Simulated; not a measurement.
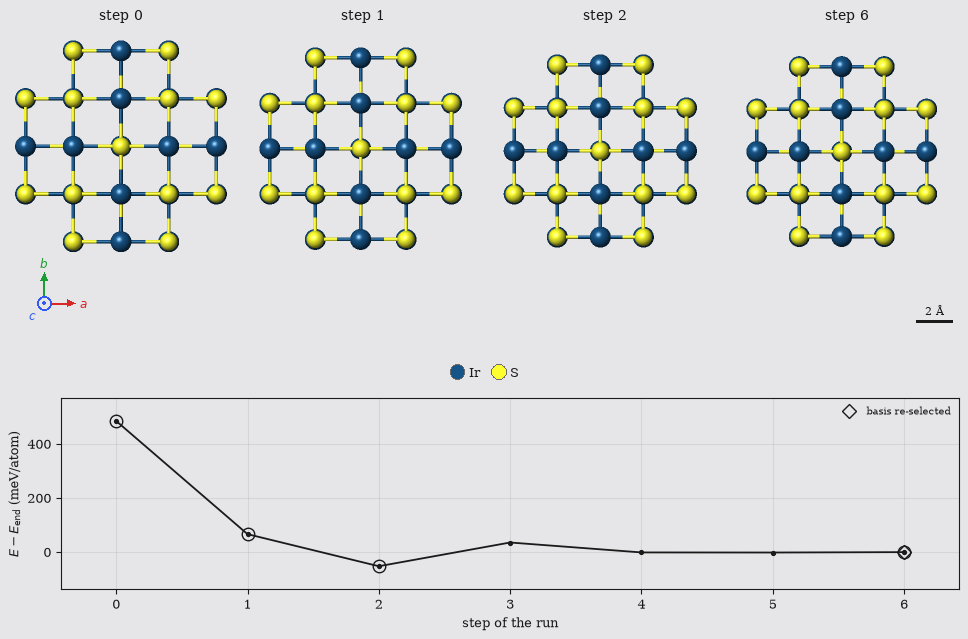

Frames of a relaxation of a crystal of IrS (a generated structure, set up in Fm-3m), marked on the history of the run. A ball-and-stick model of the conventional cell (4 times the calculation's cell), seen along the c axis. Lengths and directions refer to the drawn axes.

The run lets cell and atoms move.

The calculation used Kohn-Sham DFT of a periodic cell, PBEsol, built-in PAW.

Input
```yaml
crystal:
  lattice:
    - [0.0, 2.67210594, 2.67210594]
    - [2.67210594, 0.0, 2.67210594]
    - [2.67210594, 2.67210594, 0.0]
  atoms:
    - { symbol: Ir, position: [0.0, 0.0, 0.0] }
    - { symbol: S, position: [0.5, 0.5, 0.5] }
hamiltonian:
  xc: pbesol
  pseudopotentials: { kind: paw }
kpoints:
  mp_grid: { grid: [9, 9, 9] }
scf:
  occupations: { method: fermi_dirac, width: 0.05 }
output:
  forces: true
  stress: true
  eigenvalues: true
relax:
  f_tol: 0.01
  max_steps: 40
  cell: { stress_tol: 0.05, p_target: 20.0 }
```

Command:
```bash
dft run input.yaml --threads 2 --pin off --max-ram 5632MiB --backend cpu --events-out ev --progress --plain --runs-dir out
```

**Describe the path.**

The atoms keep their places relative to the cell (all moves are under 0.005 Å). The volume changes by −29.6 %, with a = b = c 5.344 → 4.754 Å (−11.0 %). Some distances before and after: Ir–S 2.672 → 2.377 Å. The space group stays Fm-3m (No. 225). Over 5 accepted moves (6 points after the start) the energy falls by 485 meV per atom. With the target pressure of 20 GPa, the enthalpy E + pV changes by −1190 meV per atom. All forces vanish by symmetry, so only the cell relaxes. Pressure: −29.10 GPa at the start and 20.00 GPa at the end. At 1 point the geometry stayed and the basis and grid were re-selected for the new cell (energy shift of 1.4 meV per atom at most each time). From step 0 to 1: volume −13.9 %, energy −419 meV per atom. From step 1 to 2: volume −14.6 %, energy −119 meV per atom. From step 2 to 6: volume −4.2 %, energy +52.1 meV per atom.

The PBEsol cell relaxation behind this (2 atoms in its input) took 5.5 s of wall time on 2 threads of Arm Neoverse V1, with a peak memory of 0.31 GiB. The host was shared, so the time is rough. The program was a development build.
